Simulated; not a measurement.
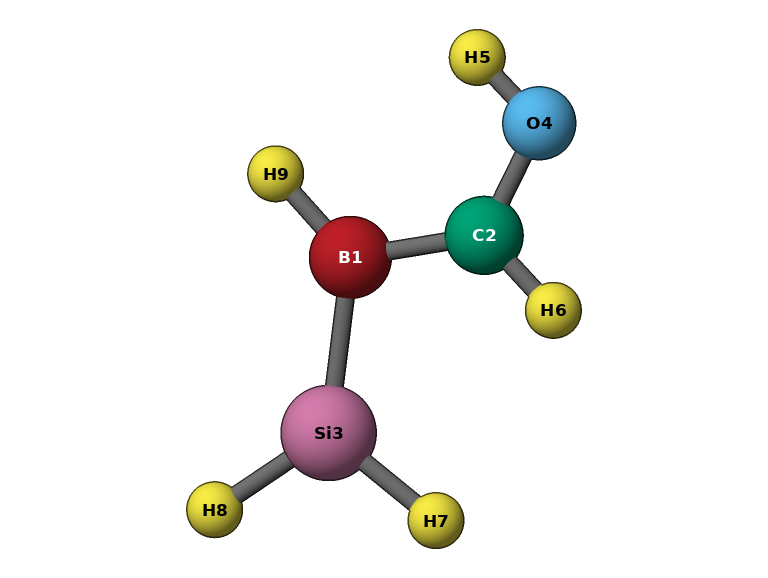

The questions are on Mulliken charges. Computed geometry: PBE0-D4/def2-TZVP optimisation. No frequency run is at hand to confirm it as a minimum. Properties computed with RKS PBE0-D4/def2-TZVP.

Question: Which atom carries the highest charge (most positive or least negative)?

Answer: H5 (0.34 e).

Question: And the lowest?

Answer: O4 (−0.33 e).

List the Mulliken charges.

```
atom  value (e)
  B1      −0.20
  C2       0.07
 Si3      −0.01
  O4      −0.33
  H5       0.34
  H6       0.13
  H7       0.00
  H8      −0.01
  H9       0.00
```

Mulliken values depend strongly on the basis set and can even reverse the polarity of a bond.

Timing: the PBE0-D4/def2-TZVP run behind this (9 atoms in its input) took 34 s (wall time) on 2 threads of Arm Neoverse V1. The host was shared with other jobs. The program was a development build.
